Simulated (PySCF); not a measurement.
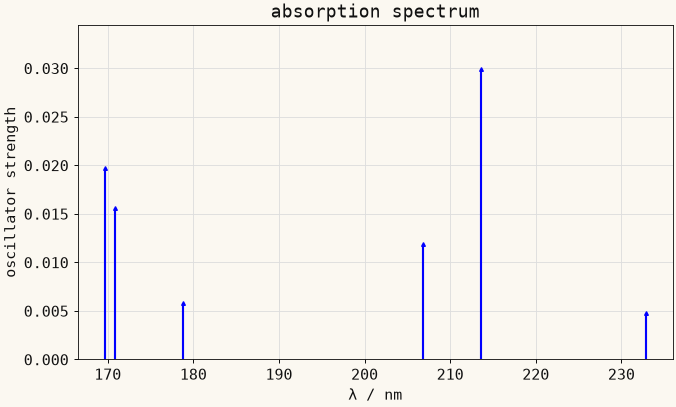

Vertical TDDFT excitations, PBE0/def2-SVPD, PySCF 2.14.0, at a GFN2-xTB geometry (no frequency check), gas phase. Only the first 6 singlet excitations are included.

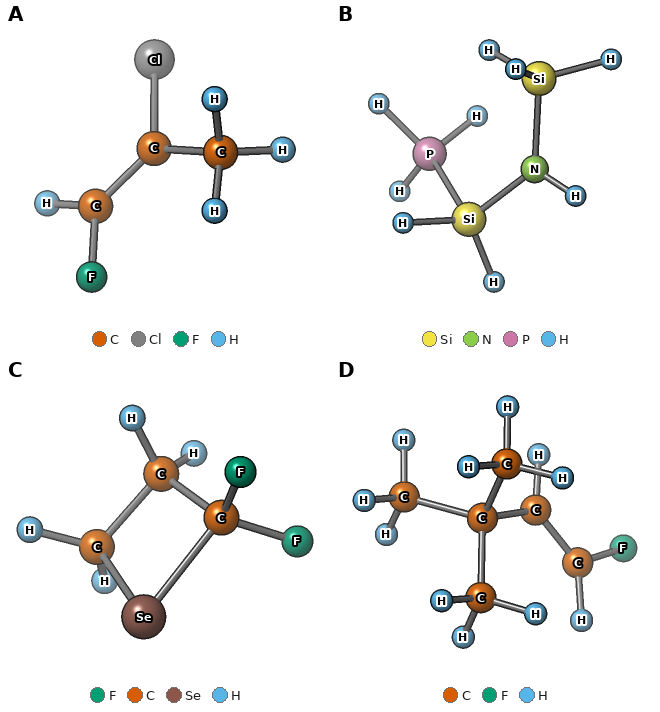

### Which molecule gives this spectrum? Choose among the lettered structures. Charge and spin: A neutral singlet; B +1 singlet; C neutral singlet; D neutral singlet.

Structure B, Si₂PNH₉⁺, SMILES [SiH3]N[SiH2][PH3+]. Its lowest singlet lies at 5.32 eV (f = 0.005) and the brightest of those computed is S2 at 5.80 eV (214 nm), f = 0.030, mainly HOMO → LUMO+1 (87 %).

Known limits of this run: the tight-binding geometry is rougher than a DFT one and adds to the error; one conformer of a flexible molecule; core orbitals are frozen in the response.

Time and hardware: 4 timed runs behind this (TDDFT PBE0/def2-SVPD; inputs of 9 to 18 atoms) needed 6.2 to 62 s of wall time each, on one thread of AMD EPYC 9R45 or Arm Neoverse V1. The hosts were shared with other jobs.
